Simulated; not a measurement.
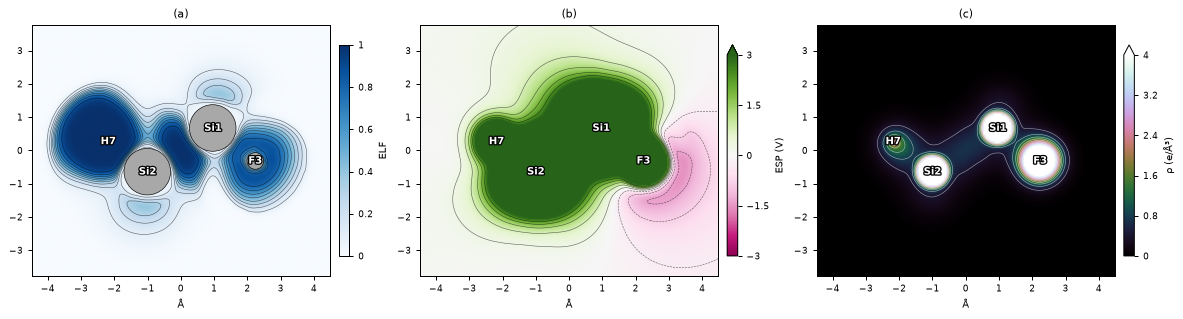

FH₅Si₂ (SMILES [SiH2]([SiH3])F). (a) electron localisation function; (b) molecular electrostatic potential; (c) total electron density on the plane of atoms Si1, Si2 and H7. Grey discs cover the atomic cores in the ELF map.

Computed with an electronic-structure code, Hartree-Fock, Gaussian basis def2-SVP.

Input

```
crystal:
  periodic: [false, false, false]
  atoms:
    - { symbol: Si, position_ang: [-1.15381739, 0.17363419, 0.01112463] }
    - { symbol: Si, position_ang: [1.1781598, -0.14952041, 0.01090959] }
    - { symbol: F, position_ang: [-1.85590121, -0.94955478, -0.9672856] }
    - { symbol: H, position_ang: [-1.51175683, 1.53963572, -0.50949631] }
    - { symbol: H, position_ang: [-1.72316488, 0.01278051, 1.39499477] }
    - { symbol: H, position_ang: [1.52405805, -1.51945209, 0.52791382] }
    - { symbol: H, position_ang: [1.8068346, 0.88420927, 0.90946524] }
    - { symbol: H, position_ang: [1.73558785, 0.00826761, -1.37762514] }
basis:
  gaussian: { orbitals: def2-SVP }
hamiltonian:
  xc: hf
relax:
  f_tol: 0.003
  max_steps: 100
output:
  orbitals: {}
```

Launched as:

```sh
dft run input.yaml --threads 4 --pin off --max-ram 10240MiB --backend cpu --events-out ev --progress --plain --runs-dir out
```

The fields are those of the relaxed geometry.

Question: Read the bonding off the picture.

Answer: The section cuts through Si, F and H sites. Si–F (1.62 Å): ρ at the midpoint is about 1 e/Å³; the ELF peaks at about 0.85 in the valence shell of F, 0.6 Å from its nucleus, and is about 0.50 at the midpoint. Si–Si (2.36 Å): ρ at the midpoint is about 0.69 e/Å³; the ELF peaks at about 1 between the atoms; a shared electron pair. Si–H (1.48 Å): ρ at the midpoint is about 0.77 e/Å³; the ELF climbs to about 1 towards the hydrogen, as it does in any bond to H. The ELF also peaks beside F3, away from the bonds: lone-pair regions. Outside the dense part of the molecule the potential is most negative (−1.5 V) near F3.

Run time: the run behind this (8 atoms in its input) took 2.3 s of wall time on 4 threads of Arm Neoverse V2, with a peak memory of 0.14 GiB. The host was shared, so the time is rough. The program was a development build.
